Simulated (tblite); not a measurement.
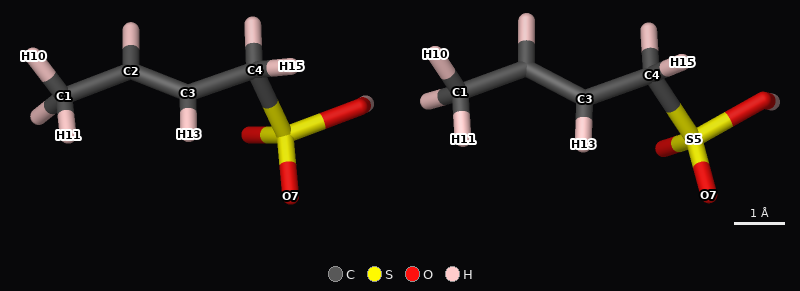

Two geometries of C$_{4}$H$_{8}$O$_{3}$S, drawn at one scale. One is the start of a relaxation, the other its converged end. The picture is a stick view, seen at a tilt.

All numbers below come from tblite, GFN2-xTB geometry optimisation, gas phase. 

Question: Which geometry has the lower energy?

Answer: The left one is the relaxed one. The atom that moves furthest after the best rigid fit is an O atom (0.41 Å). Largest moves by element: O 0.41 Å, H 0.38 Å, C 0.21 Å, S 0.19 Å. Near-neighbour distances that change, for instance: O–S 1.453 → 1.425 Å, C–C 1.352 → 1.325 Å, C–S 1.789 → 1.809 Å, H–O 0.976 → 0.958 Å. Bond angles that change, for instance: C–C–S 110.1° → 105.0°, C–C–H 109.8° → 113.8°, H–C–H 108.8° → 111.9°. After 94 geometry steps the energy has fallen by 12.7 kJ/mol. The run took 0.97 s on 1 thread of Arm Neoverse N1, on a shared host.
